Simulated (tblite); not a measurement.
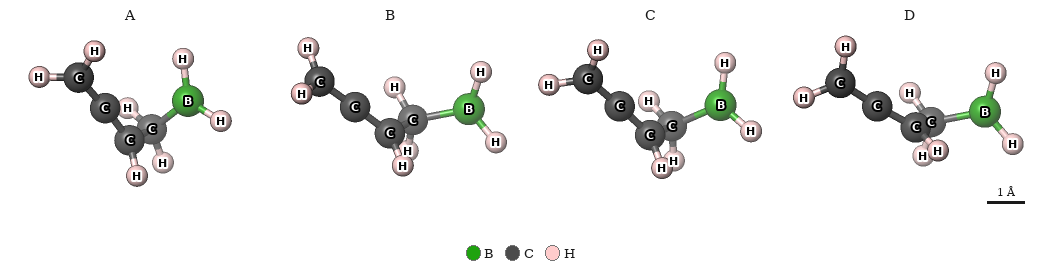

4 geometries from one relaxation of C₄H₇B, in shuffled order. Style: ball-and-stick. Shown at a tilt.

Level of theory: tblite, GFN2-xTB geometry optimisation, gas phase. 

### Put them in the order of the run, from the start to the converged end.

B, D, C, A. They are steps 0, 18, 79, 110, at +60.1 kcal/mol, +3.23 kcal/mol, +0.81 kcal/mol relative to the last. The energy falls by 60.1 kcal/mol in 110 geometry steps. The largest move after the best rigid fit is that of an H atom, 1.76 Å. By element the largest moves are H 1.76 Å, B 0.75 Å, C 0.54 Å. Among the contacts that change: B–C 2.529 → 1.977 Å, C–H 1.115 → 1.084 Å, B–H 1.184 → 1.172 Å, C–C 1.301 → 1.311 Å. Bond angles that change, for instance: B–C–C 110.8° → 80.0°, B–C–H 109.8° → 120.6°, B–C–H 109.5° → 117.9°. Groups turn about C–C by about 40°.

The GFN2-xTB geometry optimisation behind this (12 atoms in its input) needed 0.33 s of wall time on one thread of Arm Neoverse V2, with a peak memory of 0.18 GiB. The host was shared with other jobs.
